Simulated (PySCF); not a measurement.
Atomic calculation, with input and output: Mn³⁺

- system: Mn³⁺, configuration 1s2 2s2 2p6 3s2 3p6 3d4, multiplicity 5.
- method: unrestricted r2SCANh, aug-cc-pVQZ, non-relativistic, point nucleus (PySCF)

### The input
```python
from pyscf import gto, scf, dft, mp, cc
import basis_set_exchange as bse
mol = gto.M(atom="Mn 0 0 0", charge=3, spin=4, symmetry="D2h",
            basis=gto.basis.parse(bse.get_basis("aug-cc-pVQZ", elements=["Mn"], fmt="nwchem")))
mf = dft.UKS(mol, xc="HYB_MGGA_XC_R2SCANH")
mf.irrep_nelec = {'Ag': (4, 3), 'B1g': (1, 0), 'B2g': (1, 0), 'B3g': (1, 0), 'B1u': (2, 2), 'B2u': (2, 2), 'B3u': (2, 2)}
mf.kernel()
```

The script is an equivalent of what the driver set up; the driver started from orbitals of its own, so the log can be shorter than this script's would be, and it computed the properties (radii, ⟨L²⟩, response) afterwards. It held the occupations shell by shell, which the script's counts by irreducible representation don't always enforce.

### Output (extracts)
```
damping factor = 0
level_shift factor = 0
DIIS = <class 'pyscf.scf.diis.CDIIS'>
diis_start_cycle = 1
diis_space = 10
diis_damp = 0
SCF conv_tol = 1e-09
SCF conv_tol_grad = None
number electrons alpha = 13  beta = 9
XC functionals = HYB_MGGA_XC_R2SCANH
    M. Bursch, H. Neugebauer, S. Ehlert, and S. Grimme.,  J. Chem. Phys. 156, 134105 (2022)
cycle= 1 E= -1148.87877015805  delta_E= -0.00651  |g|= 0.02  |ddm|= 0.568
cycle= 2 E= -1148.87881633758  delta_E= -4.62e-05  |g|= 0.00207  |ddm|= 0.0428
cycle= 3 E= -1148.87881696296  delta_E= -6.25e-07  |g|= 0.000451  |ddm|= 0.00502
cycle= 4 E= -1148.87881698479  delta_E= -2.18e-08  |g|= 0.000246  |ddm|= 0.000892
cycle= 5 E= -1148.87881699376  delta_E= -8.97e-09  |g|= 7.84e-06  |ddm|= 0.000398
cycle= 6 E= -1148.87881699378  delta_E= -2.14e-11  |g|= 1.37e-06  |ddm|= 1.55e-05
converged SCF energy = -1148.87881699378  <S^2> = 6.0008954  2S+1 = 5.0003582
```

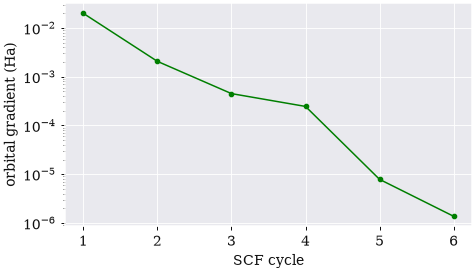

**Figure 1.** Convergence: orbital gradient against the SCF cycle. The residual falls at every step. It goes from 0.020 to 1.4×10⁻⁶ in 6 steps.

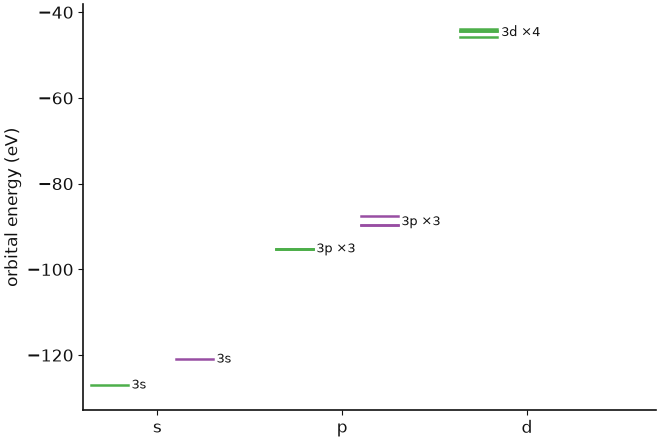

**Figure 2.** Orbital energies of the mean field, from the top down to −127.0 eV, by angular momentum, α spin at the left of each column and β at the right; ×n counts the orbitals under one label. The highest filled orbital is 3d α at −43.9 eV, the lowest empty one d α at −40.9 eV.

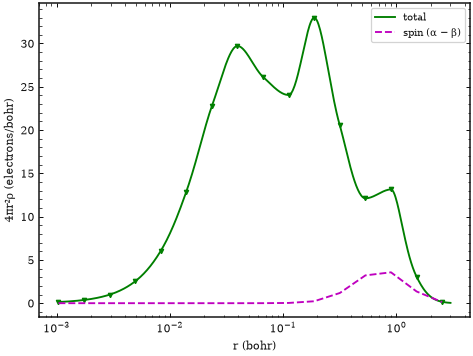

**Figure 3.** Spherically averaged radial density 4πr²ρ of the mean field and its spin part; markers are the stored points, which are sparse, and the line is a monotone interpolation between them. The largest stored value is 33.0 electrons/bohr at r = 0.19 bohr. Root-mean-square radii of the shells: 1s 0.0713, 2p 0.275, 2s 0.306, 3s 0.915, 3p 0.967, 3d 1.14 bohr.

### Results in brief

- outcome: converged
- total energy: −1148.8788 hartree
- kinetic energy: 1147.2857 hartree
- ⟨S²⟩: 6.001
- ⟨L²⟩: 6.01
- SCF iterations: 6
- hardware: 1 CPU thread, shared host
- CPU time: 18 s (integrals apart)
